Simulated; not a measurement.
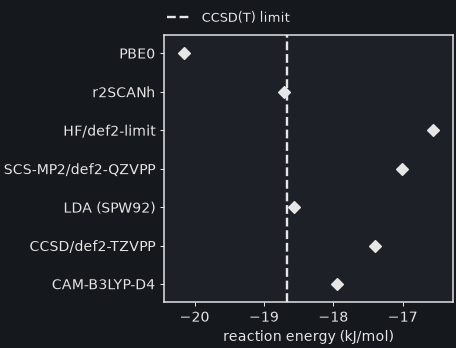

Electronic reaction energy of BSiH₄OF (OB(F)[SiH3]) + CH₅FSi (C[SiH2]F) → CH₇FSi₂ (C[SiH](F)[SiH3]) + BH₂OF (OBF) (SMILES in brackets) at several levels (functionals in def2-TZVPP unless a basis is named), isolated molecules at PBE0-D4 triple-zeta geometries, minima by their frequencies, no zero-point or thermal terms. The line is frozen-core CCSD(T) at the basis limit (MP2 extrapolated from triple and quadruple zeta, plus CCSD(T) less MP2 in a smaller set). No dispersion term is added to PBE0 and r2SCANh. The distance of SCS-MP2/def2-QZVPP and CCSD/def2-TZVPP to the limit includes basis error.

What do zero-point energy and temperature add?

Zero-point change 1.6 kJ/mol; at 298.15 K and 1 bar the CCSD(T) limit plus thermal terms gives an enthalpy of reaction of −16.3 and a free energy of −16.4 kJ/mol (harmonic PBE0-D4 modes, ideal gas).

Give the values.

| level | kJ/mol | less CCSD(T) limit |
| --- | --- | --- |
| PBE0 | −20.2 | −1.5 |
| r2SCANh | −18.7 | 0.0 |
| HF/def2-limit | −16.6 | 2.1 |
| SCS-MP2/def2-QZVPP | −17.0 | 1.7 |
| LDA (SPW92) | −18.6 | 0.1 |
| CCSD/def2-TZVPP | −17.4 | 1.3 |
| CAM-B3LYP-D4 | −17.9 | 0.7 |
| CCSD(T) limit | −18.7 | 0.0 |
